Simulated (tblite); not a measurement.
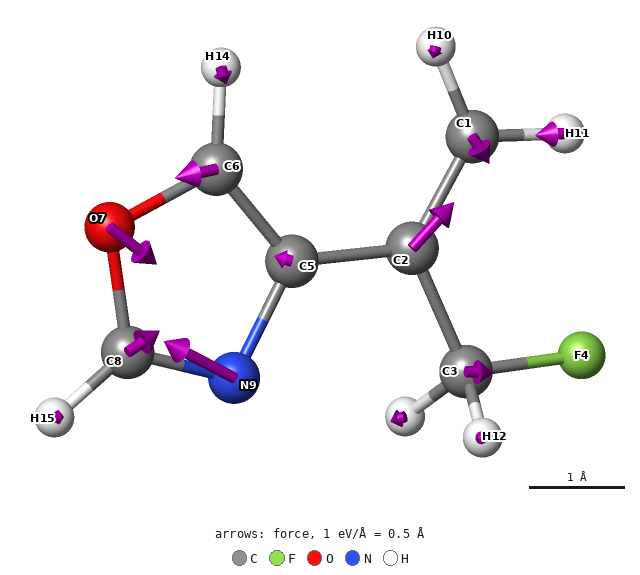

Starting geometry of C6H6FNO with the computed forces as purple arrows. The picture is a ball-and-stick view, seen at a tilt.

Method: GFN2-xTB geometry optimisation, gas phase (tblite 0.8.0). 

### Is this structure relaxed? If not, where do the atoms go?

It isn't relaxed: the largest force vector, on the N atom, is 1.95 eV/Å. The final displacements follow the starting forces only in part (cosine between the two patterns 0.67). The largest moves after the best rigid fit, 0.035 Å, are those of N and H atoms. By element the largest moves are N 0.035 Å, H 0.035 Å, C 0.023 Å, F 0.019 Å, O 0.011 Å. Some distances before and after: C–N 1.314 → 1.288 Å, C–O 1.360 → 1.336 Å, C–H 1.099 → 1.075 Å, C–O 1.370 → 1.348 Å. Bond angles that change, for instance: C–C–H 136.2° → 133.8°, C–C–H 124.2° → 121.9°, C–C–N 109.5° → 107.5°. After 19 geometry steps the energy has fallen by 0.097 eV. Cost: 0.17 s on 1 thread of Arm Neoverse N1, on a shared host.
